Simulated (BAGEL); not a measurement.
# UHF/STO-3G (density fitting with qzvpp-jkfit) run of SiNH3Cl (SMILES [NH][SiH2]Cl)

What is the vertical ionisation energy of SiNH3Cl at UHF/STO-3G (density fitting with qzvpp-jkfit)? 

The calculation is run with BAGEL 1.2.2.

2 further runs of the same task are left out: 1 that didn't finish, 1 set aside as unsound or not needed.

### Step 1. Starting point

SiNH3Cl has 6 atoms, charge 0, and is taken as a doublet. SMILES: `[NH][SiH2]Cl`. The shape is that of a PBE0-D4/def2-TZVP optimisation. This is one conformer, not always the lowest.

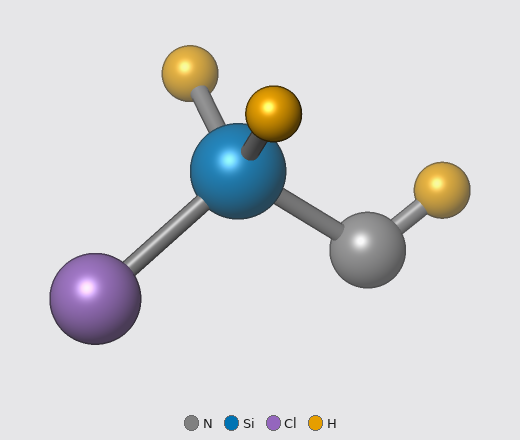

Viewed from a chosen angle; nitrogen grey, silicon blue, chlorine purple, hydrogen amber.

### Step 2. The energy at UHF/STO-3G (density fitting with qzvpp-jkfit)

input.json

```json
{ "bagel" : [

{
  "title" : "molecule",
  "basis" : "sto-3g",
  "df_basis" : "qzvpp-jkfit",
  "angstrom" : true,
  "geometry" : [
    { "atom" : "N", "xyz" : [   -1.120700,   -0.619300,   -0.515800 ] },
    { "atom" : "Si", "xyz" : [    0.327700,    0.083100,    0.143100 ] },
    { "atom" : "Cl", "xyz" : [    1.532200,   -1.405400,    0.854900 ] },
    { "atom" : "H", "xyz" : [   -1.761400,    0.086800,   -0.887700 ] },
    { "atom" : "H", "xyz" : [    1.072900,    0.808700,   -0.916500 ] },
    { "atom" : "H", "xyz" : [   -0.008600,    0.982100,    1.275900 ] }
  ]
},
{
  "title" : "uhf",
  "nopen" : 1
},
{
  "title" : "print",
  "file" : "orbitals.molden",
  "orbitals" : true
}

]}
```

On the command line:

```console
$ BAGEL_NUM_THREADS=1 BAGEL input.json > input.out
```

The program printed:

```text
* using 1 threads per process

  ===============================================================
  ===============================================================

  *** Geometry ***

  { "atom" : "N", "xyz" : [     -2.117816,     -1.170307,     -0.974721 ] },
  { "atom" : "Si", "xyz" : [      0.619263,      0.157036,      0.270420 ] },
  { "atom" : "Cl", "xyz" : [      2.895438,     -2.655821,      1.615527 ] },
  { "atom" : "H", "xyz" : [     -3.328564,      0.164028,     -1.677510 ] },
  { "atom" : "H", "xyz" : [      2.027487,      1.528222,     -1.731934 ] },
  { "atom" : "H", "xyz" : [     -0.016252,      1.855900,      2.411102 ] },

  Number of auxiliary basis functions:      387

  Since a DF basis is specified, we compute 2- and 3-index integrals:
    o Being stored without compression. Storage requirement is 0.002 GB

  Number of basis functions:       26
  Number of electrons      :       41

    * METHOD: MOLECULE                             0.10

  *** Open-shell HF ***

  === Nuclear Repulsion ===
   140.5203180111

      * DIIS with orbital gradients will be used.

  === UHF iteration (sto-3g) ===
      0       -795.61587265          0.02898406           0.02
      1       -795.68365313          0.00653113           0.02
      2       -795.68821344          0.00171164           0.02
      3       -795.68868368          0.00048608           0.02
      4       -795.68880764          0.00005024           0.02
      5       -795.68883677          0.00001356           0.02
      6       -795.68884463          0.00000577           0.02
      7       -795.68884697          0.00000286           0.02
      8       -795.68884747          0.00000054           0.02
      9       -795.68884748          0.00000006           0.02
     10       -795.68884748          0.00000002           0.02
     11       -795.68884748          0.00000001           0.02
     12       -795.68884748          0.00000000           0.02
    * SCF iteration converged.

    * S^2 (UHF) is 0.7586

    * Permanent dipole moment:
           (    0.535804,    -1.400521,     0.375008) a.u.

    * METHOD: UHF                                  0.33

    * METHOD: PRINT                                0.00

  ===============================================================
```

Wall time 0.56 s (1 thread of Arm Neoverse V1, shared host).

### Step 3. The singlet cation

calc.json

```json
{ "bagel": [

{
  "title": "molecule",
  "basis": "sto-3g",
  "df_basis": "qzvpp-jkfit",
  "angstrom": true,
  "geometry": [
    { "atom": "N", "xyz": [      -1.120700,      -0.619300,      -0.515800 ] },
    { "atom": "Si", "xyz": [       0.327700,       0.083100,       0.143100 ] },
    { "atom": "Cl", "xyz": [       1.532200,      -1.405400,       0.854900 ] },
    { "atom": "H", "xyz": [      -1.761400,       0.086800,      -0.887700 ] },
    { "atom": "H", "xyz": [       1.072900,       0.808700,      -0.916500 ] },
    { "atom": "H", "xyz": [      -0.008600,       0.982100,       1.275900 ] }
  ]
},

{
  "title": "hf",
  "charge": 1
},

{
  "title": "print",
  "file": "orbitals.molden",
  "orbitals": true
}

]}
```

On the command line:

```console
$ BAGEL_NUM_THREADS=1 BAGEL calc.json > calc.out
```

The program printed:

```text
* using 1 threads per process

  ===============================================================
  ===============================================================

  *** Geometry ***

  { "atom" : "N", "xyz" : [     -2.117816,     -1.170307,     -0.974721 ] },
  { "atom" : "Si", "xyz" : [      0.619263,      0.157036,      0.270420 ] },
  { "atom" : "Cl", "xyz" : [      2.895438,     -2.655821,      1.615527 ] },
  { "atom" : "H", "xyz" : [     -3.328564,      0.164028,     -1.677510 ] },
  { "atom" : "H", "xyz" : [      2.027487,      1.528222,     -1.731934 ] },
  { "atom" : "H", "xyz" : [     -0.016252,      1.855900,      2.411102 ] },

  Number of auxiliary basis functions:      387

  Since a DF basis is specified, we compute 2- and 3-index integrals:
    o Being stored without compression. Storage requirement is 0.002 GB

  Number of basis functions:       26
  Number of electrons      :       41

    * METHOD: MOLECULE                             0.10

  *** RHF ***

  === Nuclear Repulsion ===
   140.5203180111

      * DIIS with orbital gradients will be used.

  === RHF iteration (sto-3g) ===
      0       -795.24298377          0.01547709           0.01
      1       -795.32905488          0.00417551           0.01
      2       -795.33480900          0.00168249           0.01
      3       -795.33633979          0.00055534           0.01
      4       -795.33653932          0.00014258           0.01
      5       -795.33655683          0.00002807           0.01
      6       -795.33655762          0.00000746           0.01
      7       -795.33655768          0.00000144           0.01
      8       -795.33655768          0.00000031           0.01
      9       -795.33655768          0.00000008           0.01
     10       -795.33655768          0.00000002           0.01
     11       -795.33655768          0.00000001           0.01
    * SCF iteration converged.

    * Permanent dipole moment:
           (    2.601733,    -2.042752,     1.444839) a.u.

    * METHOD: HF                                   0.19

    * METHOD: PRINT                                0.00

  ===============================================================
```

It took 0.4 s on 1 thread of Arm Neoverse V1, shared host.

### Step 4. Summary of results

Level: UHF/STO-3G (density fitting with qzvpp-jkfit).

```
                                          quantity          value
                     doublet SiNH3Cl: total energy  -795.68885 Eh
                    doublet SiNH3Cl: dipole moment         3.93 D
                             doublet SiNH3Cl: ⟨S²⟩          0.759
                      singlet cation: total energy  -795.33656 Eh
                       singlet cation: HOMO energy      -15.79 eV
                       singlet cation: LUMO energy       -7.20 eV
                     singlet cation: HOMO–LUMO gap        8.59 eV
vertical ionisation energy (to the singlet cation)       9.586 eV
```

In words: The vertical ionisation energy comes to 9.59 eV (221 kcal/mol). Only the singlet of the ionised species was computed; a triplet could lie lower. In a minimal basis such a difference can be off by several eV, whatever the method.
